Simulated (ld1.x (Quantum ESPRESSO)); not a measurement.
**Sc: pseudopotential generation**

System: scandium (Sc, Z = 21), core [Ne] 3s2, reference valence 3p6 3d1 4s2 4p0, valence charge 9.
Method: PAW potential, Wu–Cohen, scalar-relativistic, made with ld1.x (Quantum ESPRESSO) 7.5.

## The input
```
 &input
   title='Sc', zed=21., rel=1, dft='WC', iswitch=3,
   config='[Ar] 3d1 4s2 4p0',
   nld=3, rlderiv=2.60, eminld=-4.0, emaxld=5.0, deld=0.02
 /
 &inputp
   pseudotype=3, lpaw=.true., tm=.true., lloc=-2, rcloc=2.25,
   nlcc=.true., new_core_ps=.true., rcore=1.40,
   which_augfun='BESSEL', rmatch_augfun=1.50,
   file_pseudopw='Sc.UPF', file_wfcaegen='ae.wfc', file_wfcncgen='nc.wfc', file_beta='beta', file_chi='chi', file_wfcusgen='us.wfc'
 /
6
4S  1  0   2.00   0.00  2.15  2.40  0.0
4S  1  0   0.00   1.35  2.15  2.40  0.0
3P  2  1   6.00   0.00  1.85  2.25  0.0
4P  3  1   0.00   0.00  1.85  2.25  0.0
3D  3  2   1.00   0.00  1.35  1.70  0.0
3D  3  2   0.00   1.20  1.35  1.70  0.0
 &test
   configts(1)='3p6 3d1 4s2 4p0'
 /
```

Hardware: 1 CPU thread, shared host.

Command:
```bash
ld1.x < Sc.in > Sc.out
```

## Output
```
     Program LD1 v.7.5
     --------------------------- All-electron run ----------------------------

     Sc
     scalar relativistic calculation

     atomic number is 21.00
     dft =WC   lsd =0 sic =0 latt =0  beta=0.20 tr2=1.0E-14
     Exchange-correlation= WC
                           (   1   4  11   4   0   0   0)
     mesh =1173 r(mesh) = 100.03074 a.u. xmin = -7.00 dx = 0.01250
     1 Ry =  13.60569312 eV, c = 137.03599908

     n l     nl                  e(Ry)          e(Ha)          e(eV)
     1 0     1S 1( 2.00)      -323.0637      -161.5318     -4395.5052
     2 0     2S 1( 2.00)       -34.8362       -17.4181      -473.9703
     2 1     2P 1( 6.00)       -28.5379       -14.2689      -388.2777
     3 0     3S 1( 2.00)        -4.0349        -2.0174       -54.8976
     3 1     3P 1( 6.00)        -2.4675        -1.2338       -33.5721
     3 2     3D 1( 1.00)        -0.2391        -0.1195        -3.2525
     4 0     4S 1( 2.00)        -0.3083        -0.1541        -4.1943
     4 1     4P 1( 0.00)        -0.1060        -0.0530        -1.4423

     final scf error:  3.4E-15 reached in  32 iterations

     Etot =   -1527.422047 Ry,    -763.711023 Ha,  -20781.635636 eV

     Ekin =    1539.009368 Ry,     769.504684 Ha,   20939.289169 eV
     Encl =   -3629.386408 Ry,   -1814.693204 Ha,  -49380.317687 eV
     Eh   =     639.998168 Ry,     319.999084 Ha,    8707.618670 eV
     Exc  =     -77.043174 Ry,     -38.521587 Ha,   -1048.225789 eV

     normalization and overlap integrals

     s(1S/1S) =  1.000000  <r> =   0.0731  <r2> =    0.0072  r(max) =   0.0476
     s(2S/2S) =  1.000000  <r> =   0.3438  <r2> =    0.1399  r(max) =   0.2845
     s(2P/2P) =  1.000000  <r> =   0.3078  <r2> =    0.1171  r(max) =   0.2329
     s(3S/3S) =  1.000000  <r> =   1.0753  <r2> =    1.3347  r(max) =   0.9213
     s(3P/3P) =  1.000000  <r> =   1.1687  <r2> =    1.6117  r(max) =   0.9685
     s(3D/3D) =  1.000000  <r> =   1.8650  <r2> =    4.7896  r(max) =   1.0974
     s(4S/4S) =  1.000000  <r> =   3.6988  <r2> =   15.7200  r(max) =   3.0971
     s(4P/4P) =  1.000000  <r> =   5.0082  <r2> =   29.4623  r(max) =   4.0268

     ------------------------ End of All-electron run ------------------------

     --------------------- Generating PAW atomic setup --------------------

      Generating local potential from pseudized AE potential:
      Matching radius rcloc =   2.2500
      Enforcing V''(0)=0 (lloc=-2)

      Local pseudo, rcloc= 2.238 Estimated cut-off energy=     6.85 Ry

      Computing core charge for nlcc:

       r > 1.41 : true rho core
      Core charge pseudized with two Bessel functions
      Integrated core pseudo-charge :   2.74
      Wfc-us  4S rcutus= 2.412  Estimated cut-off energy=    20.50 Ry
      Wfc-us  4S rcutus= 2.412  Estimated cut-off energy=     9.16 Ry
      Wfc-us  3P rcutus= 2.238  Estimated cut-off energy=    17.21 Ry
      Wfc-us  4P rcutus= 2.238  Estimated cut-off energy=    32.71 Ry
      Wfc-us  3D rcutus= 1.700  Estimated cut-off energy=    39.30 Ry
      Wfc-us  3D rcutus= 1.700  Estimated cut-off energy=    52.46 Ry

     Required augmentation: BESSEL   radius:    1.500000
     Suggested rho cutoff for augmentation:  44.13 Ry

     Estimated PAW energy = -124.320499 Ryd

     The PAW screened D coefficients
    -0.61075    -0.42002     0.00000     0.00000     0.00000     0.00000
    -0.42002     0.39142     0.00000     0.00000     0.00000     0.00000
     0.00000     0.00000    -2.56998    -0.55468     0.00000     0.00000
     0.00000     0.00000    -0.55468    -0.91594     0.00000     0.00000
     0.00000     0.00000     0.00000     0.00000    -1.54897    -1.07006
     0.00000     0.00000     0.00000     0.00000    -1.07006    -0.74853

     The PAW descreened D coefficients (US)
    -2.08312     0.16548     0.00000     0.00000     0.00000     0.00000
     0.16548     0.30872     0.00000     0.00000     0.00000     0.00000
     0.00000     0.00000    -0.08367    -1.05980     0.00000     0.00000
     0.00000     0.00000    -1.05980    -1.57012     0.00000     0.00000
     0.00000     0.00000     0.00000     0.00000    -0.78742    -0.43238
     0.00000     0.00000     0.00000     0.00000    -0.43238    -0.21057

     ------------------- End of pseudopotential generation -------------------

     --------------------------- All-electron run ----------------------------

     Sc
     scalar relativistic calculation

     atomic number is 21.00
     dft = SLA  PW   WCX  PBC   lsd =0 sic =0 latt =0  beta=0.20 tr2=1.0E-14
     Exchange-correlation=  SLA  PW   WCX  PBC
                           (   1   4  11   4   0   0   0)
     mesh =1173 r(mesh) = 100.03074 a.u. xmin = -7.00 dx = 0.01250
     1 Ry =  13.60569312 eV, c = 137.03599908

     n l     nl                  e(Ry)          e(Ha)          e(eV)
     1 0     1S 1( 2.00)      -323.0637      -161.5318     -4395.5052
     2 0     2S 1( 2.00)       -34.8362       -17.4181      -473.9703
     2 1     2P 1( 6.00)       -28.5379       -14.2689      -388.2777
     3 0     3S 1( 2.00)        -4.0349        -2.0174       -54.8976
     3 1     3P 1( 6.00)        -2.4675        -1.2338       -33.5721
     3 2     3D 1( 1.00)        -0.2391        -0.1195        -3.2525
     4 0     4S 1( 2.00)        -0.3083        -0.1541        -4.1943
     4 1     4P 1( 0.00)        -0.1060        -0.0530        -1.4423

     final scf error:  3.4E-15 reached in  32 iterations

     Etot =   -1527.422047 Ry,    -763.711023 Ha,  -20781.635636 eV

     Ekin =    1539.009368 Ry,     769.504684 Ha,   20939.289169 eV
     Encl =   -3629.386408 Ry,   -1814.693204 Ha,  -49380.317687 eV
     Eh   =     639.998168 Ry,     319.999084 Ha,    8707.618670 eV
     Exc  =     -77.043174 Ry,     -38.521587 Ha,   -1048.225789 eV

     normalization and overlap integrals

     s(1S/1S) =  1.000000  <r> =   0.0731  <r2> =    0.0072  r(max) =   0.0476
     s(2S/2S) =  1.000000  <r> =   0.3438  <r2> =    0.1399  r(max) =   0.2845
     s(2P/2P) =  1.000000  <r> =   0.3078  <r2> =    0.1171  r(max) =   0.2329
     s(3S/3S) =  1.000000  <r> =   1.0753  <r2> =    1.3347  r(max) =   0.9213
     s(3P/3P) =  1.000000  <r> =   1.1687  <r2> =    1.6117  r(max) =   0.9685
     s(3D/3D) =  1.000000  <r> =   1.8650  <r2> =    4.7896  r(max) =   1.0974
     s(4S/4S) =  1.000000  <r> =   3.6988  <r2> =   15.7200  r(max) =   3.0971
     s(4P/4P) =  1.000000  <r> =   5.0082  <r2> =   29.4623  r(max) =   4.0268

     ------------------------ End of All-electron run ------------------------

     Computing logarithmic derivative in   2.61626

       Warning: n=1, l=0 expected 0 nodes, found 1
       Setting wfc to zero for this iteration
       (This warning will only be printed once per wavefunction)

       Zero norm: self consistency problem; state:  3 (l=  0, j=0.0)

       Warning: n=2, l=1 expected 0 nodes, found 1
       Setting wfc to zero for this iteration
       (This warning will only be printed once per wavefunction)

       Zero norm: self consistency problem; state:  1 (l=  1, j=0.0)
       Zero norm: self consistency problem; state:  3 (l=  0, j=0.0)
       Zero norm: self consistency problem; state:  3 (l=  0, j=0.0)
       Zero norm: self consistency problem; state:  3 (l=  0, j=0.0)
       Zero norm: self consistency problem; state:  3 (l=  0, j=0.0)
       Zero norm: self consistency problem; state:  1 (l=  1, j=0.0)
       Zero norm: self consistency problem; state:  3 (l=  0, j=0.0)
       Zero norm: self consistency problem; state:  3 (l=  0, j=0.0)
       Zero norm: self consistency problem; state:  3 (l=  0, j=0.0)
       Zero norm: self consistency problem; state:  3 (l=  0, j=0.0)
       Zero norm: self consistency problem; state:  1 (l=  1, j=0.0)

       Warning: n=3, l=2 expected 0 nodes, found 1
       Setting wfc to zero for this iteration
       (This warning will only be printed once per wavefunction)

       Zero norm: self consistency problem; state:  2 (l=  2, j=0.0)
       Zero norm: self consistency problem; state:  3 (l=  0, j=0.0)
       Zero norm: self consistency problem; state:  3 (l=  0, j=0.0)
       Zero norm: self consistency problem; state:  1 (l=  1, j=0.0)
       Zero norm: self consistency problem; state:  3 (l=  0, j=0.0)
       Zero norm: self consistency problem; state:  3 (l=  0, j=0.0)
       Zero norm: self consistency problem; state:  3 (l=  0, j=0.0)
       Zero norm: self consistency problem; state:  1 (l=  1, j=0.0)
       Zero norm: self consistency problem; state:  3 (l=  0, j=0.0)
       Zero norm: self consistency problem; state:  1 (l=  1, j=0.0)
       Zero norm: self consistency problem; state:  3 (l=  0, j=0.0)
       Zero norm: self consistency problem; state:  3 (l=  0, j=0.0)
       Zero norm: self consistency problem; state:  3 (l=  0, j=0.0)
       Zero norm: self consistency problem; state:  3 (l=  0, j=0.0)
       Zero norm: self consistency problem; state:  1 (l=  1, j=0.0)
       Zero norm: self consistency problem; state:  2 (l=  2, j=0.0)
       Zero norm: self consistency problem; state:  3 (l=  0, j=0.0)
       Zero norm: self consistency problem; state:  3 (l=  0, j=0.0)
       Zero norm: self consistency problem; state:  1 (l=  1, j=0.0)
       Zero norm: self consistency problem; state:  3 (l=  0, j=0.0)
       Zero norm: self consistency problem; state:  3 (l=  0, j=0.0)
       Zero norm: self consistency problem; state:  3 (l=  0, j=0.0)
       Zero norm: self consistency problem; state:  3 (l=  0, j=0.0)
       Zero norm: self consistency problem; state:  1 (l=  1, j=0.0)
       Zero norm: self consistency problem; state:  2 (l=  2, j=0.0)
       Zero norm: self consistency problem; state:  3 (l=  0, j=0.0)
       Zero norm: self consistency problem; state:  1 (l=  1, j=0.0)
       Zero norm: self consistency problem; state:  3 (l=  0, j=0.0)
       Zero norm: self consistency problem; state:  1 (l=  1, j=0.0)
       Zero norm: self consistency problem; state:  3 (l=  0, j=0.0)
       Zero norm: self consistency problem; state:  1 (l=  1, j=0.0)
       Zero norm: self consistency problem; state:  2 (l=  2, j=0.0)
       Zero norm: self consistency problem; state:  3 (l=  0, j=0.0)
       Zero norm: self consistency problem; state:  1 (l=  1, j=0.0)
       Zero norm: self consistency problem; state:  2 (l=  2, j=0.0)
       Zero norm: self consistency problem; state:  3 (l=  0, j=0.0)
       Zero norm: self consistency problem; state:  1 (l=  1, j=0.0)
       Zero norm: self consistency problem; state:  2 (l=  2, j=0.0)
       Zero norm: self consistency problem; state:  3 (l=  0, j=0.0)
       Zero norm: self consistency problem; state:  1 (l=  1, j=0.0)
       Zero norm: self consistency problem; state:  2 (l=  2, j=0.0)
       Zero norm: self consistency problem; state:  3 (l=  0, j=0.0)
       Zero norm: self consistency problem; state:  1 (l=  1, j=0.0)
       Zero norm: self consistency problem; state:  2 (l=  2, j=0.0)
       Zero norm: self consistency problem; state:  3 (l=  0, j=0.0)
       Zero norm: self consistency problem; state:  1 (l=  1, j=0.0)
       Zero norm: self consistency problem; state:  2 (l=  2, j=0.0)
       Zero norm: self consistency problem; state:  3 (l=  0, j=0.0)
       Zero norm: self consistency problem; state:  1 (l=  1, j=0.0)
       Zero norm: self consistency problem; state:  2 (l=  2, j=0.0)
       Zero norm: self consistency problem; state:  3 (l=  0, j=0.0)
       Zero norm: self consistency problem; state:  1 (l=  1, j=0.0)
       Zero norm: self consistency problem; state:  2 (l=  2, j=0.0)
       Zero norm: self consistency problem; state:  3 (l=  0, j=0.0)
       Zero norm: self consistency problem; state:  1 (l=  1, j=0.0)
       Zero norm: self consistency problem; state:  2 (l=  2, j=0.0)
       Zero norm: self consistency problem; state:  3 (l=  0, j=0.0)
       Zero norm: self consistency problem; state:  1 (l=  1, j=0.0)
       Zero norm: self consistency problem; state:  2 (l=  2, j=0.0)
       Zero norm: self consistency problem; state:  3 (l=  0, j=0.0)
       Zero norm: self consistency problem; state:  1 (l=  1, j=0.0)
       Zero norm: self consistency problem; state:  2 (l=  2, j=0.0)
       Zero norm: self consistency problem; state:  3 (l=  0, j=0.0)
       Zero norm: self consistency problem; state:  1 (l=  1, j=0.0)
       Zero norm: self consistency problem; state:  2 (l=  2, j=0.0)
       Zero norm: self consistency problem; state:  3 (l=  0, j=0.0)
       Zero norm: self consistency problem; state:  1 (l=  1, j=0.0)
       Zero norm: self consistency problem; state:  2 (l=  2, j=0.0)
       Zero norm: self consistency problem; state:  3 (l=  0, j=0.0)
       Zero norm: self consistency problem; state:  1 (l=  1, j=0.0)
       Zero norm: self consistency problem; state:  2 (l=  2, j=0.0)
       Zero norm: self consistency problem; state:  3 (l=  0, j=0.0)
       Zero norm: self consistency problem; state:  1 (l=  1, j=0.0)
       Zero norm: self consistency problem; state:  2 (l=  2, j=0.0)
       Zero norm: self consistency problem; state:  3 (l=  0, j=0.0)
       Zero norm: self consistency problem; state:  1 (l=  1, j=0.0)
       Zero norm: self consistency problem; state:  2 (l=  2, j=0.0)
       Zero norm: self consistency problem; state:  3 (l=  0, j=0.0)
       Zero norm: self consistency problem; state:  1 (l=  1, j=0.0)
       Zero norm: self consistency problem; state:  2 (l=  2, j=0.0)
       Zero norm: self consistency problem; state:  3 (l=  0, j=0.0)
       Zero norm: self consistency problem; state:  1 (l=  1, j=0.0)
       Zero norm: self consistency problem; state:  2 (l=  2, j=0.0)
       Zero norm: self consistency problem; state:  3 (l=  0, j=0.0)
       Zero norm: self consistency problem; state:  1 (l=  1, j=0.0)
       Zero norm: self consistency problem; state:  2 (l=  2, j=0.0)
       Zero norm: self consistency problem; state:  3 (l=  0, j=0.0)
       Zero norm: self consistency problem; state:  1 (l=  1, j=0.0)
       Zero norm: self consistency problem; state:  2 (l=  2, j=0.0)
       Zero norm: self consistency problem; state:  3 (l=  0, j=0.0)
       Zero norm: self consistency problem; state:  1 (l=  1, j=0.0)
       Zero norm: self consistency problem; state:  2 (l=  2, j=0.0)
       Zero norm: self consistency problem; state:  3 (l=  0, j=0.0)

 %%%%%%%%%%%%%%%%%%%%%%%%%%%%%%%%%%%%%%%%%%%%%%%%%%%%%%%%%%%%%%%%%%%%%%%%%%%%%%
     Error in routine run_pseudo (1):
     Errors in PS-KS equation
 %%%%%%%%%%%%%%%%%%%%%%%%%%%%%%%%%%%%%%%%%%%%%%%%%%%%%%%%%%%%%%%%%%%%%%%%%%%%%%

     stopping ...
```

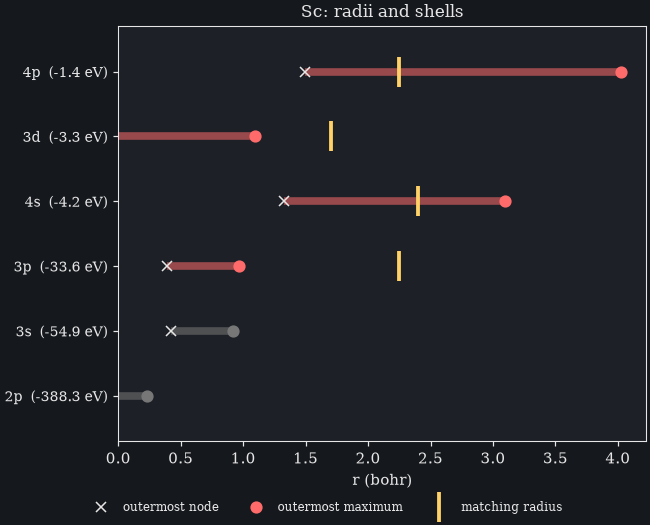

Figure 1. Outer shells of the all-electron reference atom: each bar runs from the outermost node (or the nucleus) to the outermost maximum of u(r); the tick is the radius chosen for the pseudo-wave. Shells without a tick have no pseudo-wave of their own. Levels, nodes and maxima are from ld1.x, scalar-relativistic.

- Radii against the shells: 3p: 2.25 bohr, outside the maximum; 4s: 2.40 bohr, between node and maximum; 3d: 1.70 bohr, outside the maximum; 4p: 2.25 bohr, between node and maximum.

## Outcome

```tsv
quantity	value
outcome	ended with an error
wall time	0.95 s
```

## What went wrong

The generator stopped with the message “run_pseudo: Errors in PS-KS equation”. In words: the pseudo-atom solver did not find the valence states with the expected number of nodes, which is the usual sign of a ghost state.
